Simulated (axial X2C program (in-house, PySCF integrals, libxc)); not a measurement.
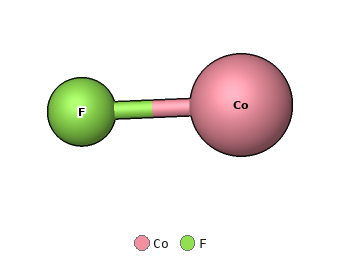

The molecule at the reference distance of 1.689 Å.

Run report: CoF⁺, relativistic diatomic calculation

System: CoF⁺, single determinant with M_S = 3/2 and |Λ| = 0 (not the lowest found).
Method: PBE0, spin-free X2C-1e, Co dyall-cv3z, F dyall-av3z (cores contracted) (axial X2C program (in-house, PySCF integrals, libxc)).

### Input file
```
{"zs": [27, 9], "q": 1, "bas": ["dyall-cv3z", "dyall-av3z"], "levels": ["PBE0", "HF", "BP86"], "cc": true, "r0": 1.75, "thr": -2.0, "nmax": 90, "npts": 10, "nst": 2, "ntry": 6}
```

The line is the task of a batch: nuclear charges, charge, bases, the levels to run, a first guess of the distance and further settings. This report covers PBE0 without spin-orbit coupling. The log is that of the reference distance 1.689 Å, started from orbitals converged before.

Hardware: 1 thread of AMD EPYC (Zen 3), 24 GiB of memory available, shared host.

The run was one of a batch that the task file lists, launched with:
```bash
python <driver script> task.json out
```

### Log
```
spin-free X2C-1e  PBE0
basis functions 162  fitting functions 872  grid points 5076
iter        total energy     max residual
   1      -1492.647565826     1.04e-04
   2      -1492.647565939     8.21e-05
   3      -1492.647565985     2.82e-05
   4      -1492.647565995     9.22e-06
converged
one-electron -2209.53815387  Coulomb 710.71491962  exact exchange -17.11033998  xc functional -52.84783562  nuclear repulsion 76.13384384
```

### The points of the curve

```tsv
R (Å)	E (hartree)	dipole (D; origin at the first atom, positive when the second is positive)	highest filled (eV)	lowest empty (eV)
1.537	−1492.638220	−2.77	−15.67	−10.95
1.588	−1492.645755	−2.97	−15.78	−11.08
1.638	−1492.648484	−3.16	−15.90	−11.22
1.689	−1492.647566	−3.33	−16.02	−11.36
1.748	−1492.643082	−3.52	−16.16	−11.52
1.807	−1492.635968	−3.69	−16.28	−11.69
1.883	−1492.624283	−3.89	−16.43	−11.89
```

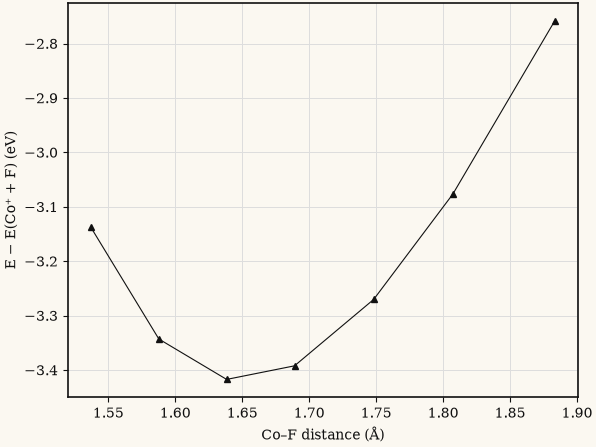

Energy at 7 bond lengths, for one set of occupations held fixed; the line joins the points. A polynomial of degree 5 through 7 points gives rₑ = 1.649 Å, ωₑ = 828.7 cm⁻¹, ωₑxₑ = 3.7 cm⁻¹ and Bₑ = 0.4315 cm⁻¹. The minimum lies 3.42 eV below Co⁺ + F, each computed as one determinant at the same level.

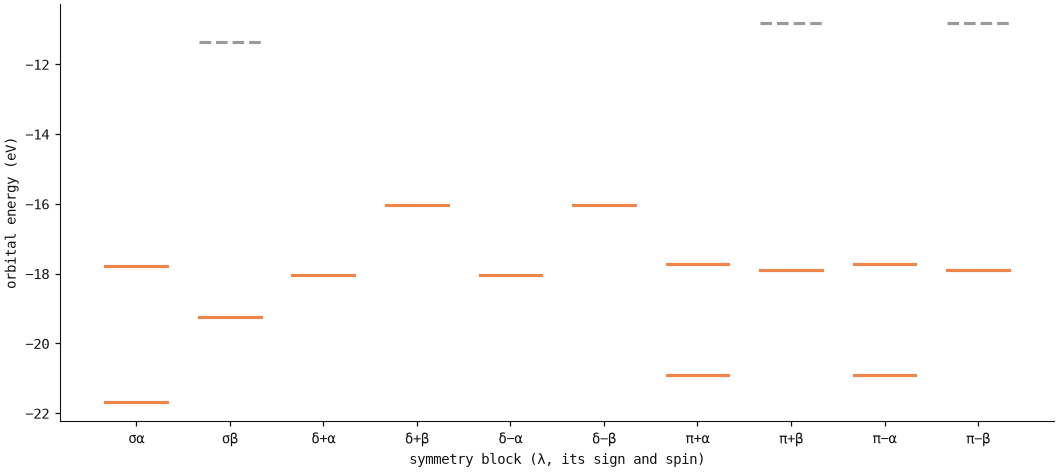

Orbital energies near the frontier at 1.69 Å, filled (solid) and empty (dashed); a label such as π−α means λ = −1 and α spin. The highest filled orbital (δ−β; 100 % Co d) lies at −16.02 eV, the lowest empty one (σβ; 64 % Co d, 22 % Co s) at −11.36 eV.

### Key numbers

```
                    quantity                value
                     outcome            converged
              bond length rₑ              1.649 Å
                          ωₑ           828.7 cm⁻¹
       energy at the minimum  −1492.64856 hartree
   depth below the fragments              3.42 eV
largest ⟨S²⟩ along the curve                 3.76
                   wall time                  3 s
                 peak memory             0.94 GiB
```

### Remarks

Limits: 7 of the 10 points asked for were kept.
